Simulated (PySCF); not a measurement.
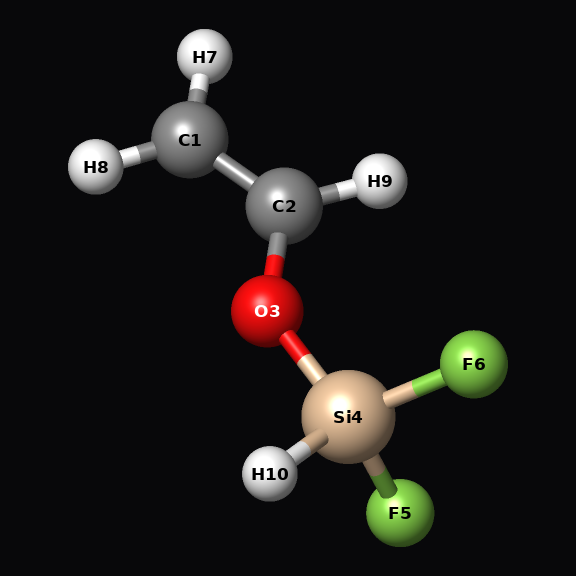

Every bond is drawn as one stick. The computed structure is the end point of a GFN2-xTB optimisation. No frequency run is at hand to confirm it as a minimum. Method: PBE0/pcSseg-1 (PySCF 2.14.0).

**Which bond has the highest Mayer bond order?**

C1–C2, 1.95, at a length of 1.319 Å.

List the Mayer bond orders of C1–C2, C1–H7, C1–H8, C2–O3, C2–H9, O3–Si4, Si4–F5, Si4–F6, Si4–H10.

```tsv
bond	Mayer order	length (Å)
C1–C2	1.95	1.319
C1–H7	0.95	1.073
C1–H8	0.95	1.075
C2–O3	0.91	1.360
C2–H9	0.95	1.082
O3–Si4	1.04	1.595
Si4–F5	0.97	1.594
Si4–F6	0.95	1.595
Si4–H10	0.92	1.430
```

The geometry is semi-empirical. Around Si such bond lengths and angles can be off by a tenth of an ångström or more and by several degrees, and values that hang on the shape move with them.

The PBE0/pcSseg-1 NMR shielding run behind this (10 atoms in its input) needed 7.8 s of wall time on one thread of Arm Neoverse V2, with a peak memory of 0.62 GiB. The host was shared, so the time is rough.
